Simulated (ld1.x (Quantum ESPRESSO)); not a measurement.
**Tm: generating and testing a PAW potential**

Aim: build the potential from the settings below, then test how well it stands in for the atom: other configurations, scattering, ghost states and the plane-wave cutoff that it needs.

Method: ld1.x (Quantum ESPRESSO) 7.5, PBE, scalar-relativistic.

## (1) Starting point

Typed settings, in words:

```
element                 : thulium (Tm, Z = 69)
type                    : PAW
frozen core             : [Kr] 4d10
valence charge          : 23
reference configuration : 4f13 5s2 5p6 5d0 6s2 6p0
partial waves           : 5s (bound): rcut 1.80, rcutus 2.45 bohr; 6s (bound): rcut 1.80, rcutus 2.45 bohr; 5p (bound): rcut 2.75, rcutus 3.00 bohr; 6p (bound, empty): rcut 2.75, rcutus 3.00 bohr; 5d (bound, empty): rcut 1.75, rcutus 2.35 bohr; 5d channel at 0.7 Ry: rcut 1.75, rcutus 2.35 bohr; 4f (bound): rcut 1.10, rcutus 1.20 bohr; 4f channel at 2.5 Ry: rcut 1.10, rcutus 1.20 bohr
local potential         : all-electron potential smoothed inside 2.65 bohr (lloc = -2)
core correction         : Bessel-smoothed model core inside 0.70 bohr
augmentation charge     : BESSEL, radius 1.15 bohr
```

The nodes and maxima of the atom's own shells, from an earlier all-electron run, set the scale for the radii.

All-electron outer shells of the reference configuration (PBE, scalar-relativistic, ld1.x):

```tsv
shell	level (eV)	outermost node (bohr)	outermost maximum (bohr)
4p	-326.31	0.26	0.49
4d	-171.61	0.24	0.50
5s	-53.37	0.59	1.10
5p	-26.90	0.63	1.26
6s	-3.87	1.49	3.33
4f	-3.09	–	0.50
6p	-1.12	1.84	4.67
5d	-0.79	0.72	2.12
```

## (2) Generating the potential

Contents of Tm.in:

```
 &input
   title='Tm', zed=69., rel=1, dft='PBE', iswitch=3,
   config='[Xe] 4f13 5d0 6s2 6p0',
   nld=4, rlderiv=3.25, eminld=-6.0, emaxld=5.0, deld=0.02
 /
 &inputp
   pseudotype=3, lpaw=.true., tm=.true., lloc=-2, rcloc=2.65,
   nlcc=.true., new_core_ps=.true., rcore=0.70,
   which_augfun='BESSEL', rmatch_augfun=1.15,
   file_pseudopw='Tm.UPF', file_wfcaegen='ae.wfc', file_wfcncgen='nc.wfc', file_beta='beta', file_chi='chi', file_wfcusgen='us.wfc'
 /
8
5S  1  0   2.00   0.00  1.80  2.45  0.0
6S  2  0   2.00   0.00  1.80  2.45  0.0
5P  2  1   6.00   0.00  2.75  3.00  0.0
6P  3  1   0.00   0.00  2.75  3.00  0.0
5D  3  2   0.00   0.00  1.75  2.35  0.0
5D  3  2   0.00   0.70  1.75  2.35  0.0
4F  4  3  13.00   0.00  1.10  1.20  0.0
4F  4  3   0.00   2.50  1.10  1.20  0.0
 &test
   configts(1)='4f13 5s2 5p6 5d0 6s2 6p0'
 /
```

Started as:

```
$ ld1.x < Tm.in > Tm.out
```

What the program wrote to Tm.out (without the banner and most projector matrices):

```text
     Program LD1 v.7.5
     --------------------------- All-electron run ----------------------------

     Tm
     scalar relativistic calculation

     atomic number is 69.00
     dft =PBE   lsd =0 sic =0 latt =0  beta=0.20 tr2=1.0E-14
     Exchange-correlation= PBE
                           (   1   4   3   4   0   0   0)
     mesh =1269 r(mesh) = 101.07810 a.u. xmin = -7.00 dx = 0.01250
     1 Ry =  13.60569312 eV, c = 137.03599908

     n l     nl                  e(Ry)          e(Ha)          e(eV)
     1 0     1S 1( 2.00)     -4357.8710     -2178.9355    -59291.8555
     2 0     2S 1( 2.00)      -735.2324      -367.6162    -10003.3462
     2 1     2P 1( 6.00)      -649.0993      -324.5496     -8831.4458
     3 0     3S 1( 2.00)      -165.2394       -82.6197     -2248.1968
     3 1     3P 1( 6.00)      -139.1623       -69.5812     -1893.3997
     4 0     4S 1( 2.00)       -32.5497       -16.2749      -442.8614
     4 1     4P 1( 6.00)       -23.9831       -11.9915      -326.3060
     3 2     3D 1(10.00)      -106.9927       -53.4964     -1455.7104
     5 0     5S 1( 2.00)        -3.9229        -1.9615       -53.3744
     5 1     5P 1( 6.00)        -1.9771        -0.9886       -26.9003
     4 2     4D 1(10.00)       -12.6128        -6.3064      -171.6056
     4 3     4F 1(13.00)        -0.2272        -0.1136        -3.0906
     5 2     5D 1( 0.00)        -0.0579        -0.0290        -0.7884
     6 0     6S 1( 2.00)        -0.2847        -0.1424        -3.8741
     6 1     6P 1( 0.00)        -0.0823        -0.0411        -1.1196

     final scf error:  8.8E-15 reached in  29 iterations

     Etot =  -27134.947358 Ry,  -13567.473679 Ha, -369189.766667 eV

     Ekin =   29498.065845 Ry,   14749.032923 Ha,  401341.631609 eV
     Encl =  -66698.679213 Ry,  -33349.339606 Ha, -907481.761078 eV
     Eh   =   10635.946522 Ry,    5317.973261 Ha,  144709.424448 eV
     Exc  =    -570.280512 Ry,    -285.140256 Ha,   -7759.061647 eV

     normalization and overlap integrals

     s(1S/1S) =  1.000000  <r> =   0.0200  <r2> =    0.0005  r(max) =   0.0126
     s(2S/2S) =  1.000000  <r> =   0.0849  <r2> =    0.0085  r(max) =   0.0718
     s(2P/2P) =  1.000000  <r> =   0.0754  <r2> =    0.0069  r(max) =   0.0588
     s(3S/3S) =  1.000000  <r> =   0.2209  <r2> =    0.0558  r(max) =   0.2026
     s(3P/3P) =  1.000000  <r> =   0.2203  <r2> =    0.0562  r(max) =   0.2001
     s(4S/4S) =  1.000000  <r> =   0.4978  <r2> =    0.2798  r(max) =   0.4623
     s(4P/4P) =  1.000000  <r> =   0.5284  <r2> =    0.3178  r(max) =   0.4860
     s(3D/3D) =  1.000000  <r> =   0.1999  <r2> =    0.0469  r(max) =   0.1638
     s(5S/5S) =  1.000000  <r> =   1.2303  <r2> =    1.7071  r(max) =   1.0952
     s(5P/5P) =  1.000000  <r> =   1.4735  <r2> =    2.4818  r(max) =   1.2566
     s(4D/4D) =  1.000000  <r> =   0.5716  <r2> =    0.3795  r(max) =   0.4983
     s(4F/4F) =  1.000001  <r> =   0.8112  <r2> =    0.9293  r(max) =   0.4983
     s(5D/5D) =  1.000000  <r> =   3.7898  <r2> =   19.1453  r(max) =   2.1242
     s(6S/6S) =  1.000000  <r> =   3.9716  <r2> =   18.0393  r(max) =   3.3314
     s(6P/6P) =  1.000000  <r> =   5.8760  <r2> =   40.1292  r(max) =   4.6688

     ------------------------ End of All-electron run ------------------------

     --------------------- Generating PAW atomic setup --------------------

      Generating local potential from pseudized AE potential:
      Matching radius rcloc =   2.6500
      Enforcing V''(0)=0 (lloc=-2)

      Local pseudo, rcloc= 2.627 Estimated cut-off energy=     4.77 Ry

      Computing core charge for nlcc:

       r > 0.71 : true rho core
      Core charge pseudized with two Bessel functions
      Integrated core pseudo-charge :  27.07
      Wfc-us  5S rcutus= 2.437  Estimated cut-off energy=     9.72 Ry
      Wfc-us  6S rcutus= 2.437  Estimated cut-off energy=    19.82 Ry
      Wfc-us  5P rcutus= 2.977  Estimated cut-off energy=     9.97 Ry
      Wfc-us  6P rcutus= 2.977  Estimated cut-off energy=    18.73 Ry
      Wfc-us  5D rcutus= 2.377  Estimated cut-off energy=    19.73 Ry
      Wfc-us  5D rcutus= 2.377  Estimated cut-off energy=    22.27 Ry
      Wfc-us  4F rcutus= 1.210  Estimated cut-off energy=   108.31 Ry
      Wfc-us  4F rcutus= 1.210  Estimated cut-off energy=   179.69 Ry

     Required augmentation: BESSEL   radius:    1.150000
     Suggested rho cutoff for augmentation: 116.63 Ry

     Estimated PAW energy = -946.593106 Ryd

     The PAW screened D coefficients
    -2.94511    -0.17217     0.00000     0.00000     0.00000     0.00000
     0.00000     0.00000
    -0.17217    -0.61250     0.00000     0.00000     0.00000     0.00000
     0.00000     0.00000
     0.00000     0.00000    -1.89798    -0.24635     0.00000     0.00000
     0.00000     0.00000
     0.00000     0.00000    -0.24635    -0.75222     0.00000     0.00000
     0.00000     0.00000
     0.00000     0.00000     0.00000     0.00000    -0.30952    -0.31734
     0.00000     0.00000
     0.00000     0.00000     0.00000     0.00000    -0.31734    -0.32143
     0.00000     0.00000
     0.00000     0.00000     0.00000     0.00000     0.00000     0.00000
    -6.63089    -5.07223
     0.00000     0.00000     0.00000     0.00000     0.00000     0.00000
    -5.07223    -9.93051

     The PAW descreened D coefficients (US)
     1.34725    -2.93331     0.00000     0.00000     0.00000     0.00000
     0.00000     0.00000
    -2.93331    -2.87841     0.00000     0.00000     0.00000     0.00000
     0.00000     0.00000
     0.00000     0.00000     8.76515    -3.88060     0.00000     0.00000
     0.00000     0.00000
     0.00000     0.00000    -3.88060    -5.46522     0.00000     0.00000
     0.00000     0.00000
     0.00000     0.00000     0.00000     0.00000    -0.07578     0.01153
     0.00000     0.00000
     0.00000     0.00000     0.00000     0.00000     0.01153     0.10821
     0.00000     0.00000
     0.00000     0.00000     0.00000     0.00000     0.00000     0.00000
    -3.92921    -4.35300
     0.00000     0.00000     0.00000     0.00000     0.00000     0.00000
    -4.35300    -9.72703

     ------------------- End of pseudopotential generation -------------------

     [... the all-electron block is printed once more ...]


     Computing logarithmic derivative in   3.26958
     Computing logarithmic derivative in   3.26958
     Computing the partial wave expansion
     R is outside the sphere for l=    0 j= 0.00
     R is outside the sphere for l=    0 j= 0.00
     R is outside the sphere for l=    1 j= 0.00
     R is outside the sphere for l=    1 j= 0.00
     R is outside the sphere for l=    2 j= 0.00
     R is outside the sphere for l=    2 j= 0.00
     R is outside the sphere for l=    3 j= 0.00
     R is outside the sphere for l=    3 j= 0.00

     ---------------------- Testing the pseudopotential ----------------------

     Tm
     scalar relativistic calculation

     atomic number is 69.00   valence charge is 23.00
     dft = SLA  PW   PBX  PBC   lsd =0 sic =0 latt =0  beta=0.20 tr2=1.0E-14
     mesh =1269 r(mesh) = 101.07810 xmin = -7.00 dx = 0.01250

     n l     nl             e AE (Ry)        e PS (Ry)    De AE-PS (Ry)
     4 3     4F   1(13.00)       -0.22716       -0.22733        0.00018
     1 0     5S   1( 2.00)       -3.92295       -3.92308        0.00014
     2 1     5P   1( 6.00)       -1.97713       -1.97722        0.00009
     3 2     5D   1( 0.00)       -0.05795       -0.05803        0.00008
     2 0     6S   1( 2.00)       -0.28474       -0.28483        0.00008
     3 1     6P   1( 0.00)       -0.08229       -0.08237        0.00008

     eps = 9.4E-16  iter = 42

     Etot =  -27134.947358 Ry,  -13567.473679 Ha, -369189.766667 eV
     Etotps =  -946.593040 Ry,    -473.296520 Ha,  -12879.054418 eV

     Ekin =     801.441575 Ry,     400.720788 Ha,   10904.168129 eV
     Encl =   -1602.043761 Ry,    -801.021880 Ha,  -21796.915778 eV
     Ehrt =     424.289505 Ry,     212.144752 Ha,    5772.752796 eV
     Ecxc =    -570.280359 Ry,    -285.140180 Ha,   -7759.059565 eV
     (Ecc =    -113.132228 Ry,     -56.566114 Ha,   -1539.242370 eV)

     ---------------------- End of pseudopotential test ----------------------
```

Wall time 4.8 s (1 thread of Neoverse-V1, shared host). This counts the later configuration tests of the new file too.

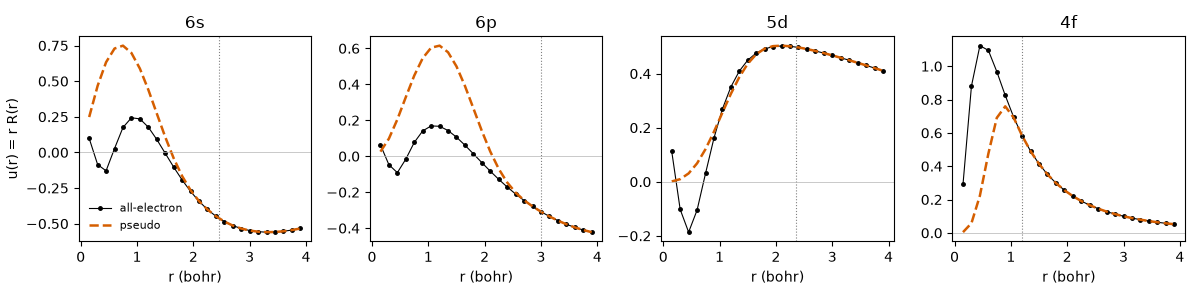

All-electron and pseudo partial waves (6s, 6p, 5d, 4f), with the matching radii dotted. The curves join 26 sampled radii, too few to resolve the innermost nodes.

(Continued in part 2 of 2.)
